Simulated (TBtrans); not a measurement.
# Conductance against thickness: layers of Ag in Ta(110), on the host's sites

Runs of layers of Ag in Ta(110), on the host's sites, by PBEsol in SIESTA and TBtrans, DZP basis; each point is a run of its own. The atoms stand where they were built, without relaxation. Spin–orbit coupling is left out. Both spins are treated alike.

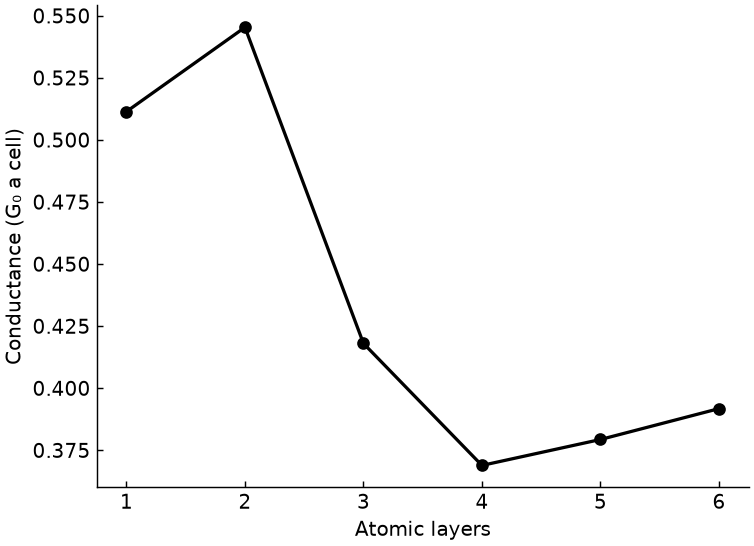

With one layer the conductance is 0.511 G₀ a cell, with six it is 0.392. In the plane the film is squeezed or stretched to the host's lattice.

| Atomic layers | Conductance (G₀ a cell) |
| --- | --- |
| 1 | 0.511 |
| 2 | 0.545 |
| 3 | 0.418 |
| 4 | 0.369 |
| 5 | 0.379 |
| 6 | 0.392 |

Values given without a source come from calculations.

Wall times in the study that this comes from, which may hold more runs than are used here (TBtrans, transmission, PBEsol, k-mesh 8×10×2, basis DZP, transverse mesh 16×18), all on 4 MPI ranks of Arm Neoverse V1, shared host:

| formula | atoms | wall time |
| --- | --- | --- |
| Ta13Ag | 14 | 94 s |
| Ta6Ag | 14 | 94 s |
| Ta13Ag3 | 16 | 94 s |
| Ta3Ag | 16 | 99 s |
| Ta13Ag5 | 18 | 100 s |
| Ta2Ag | 18 | 96 s |

Each time is that of one step. Some steps read the files of earlier runs, which need not all be listed here.
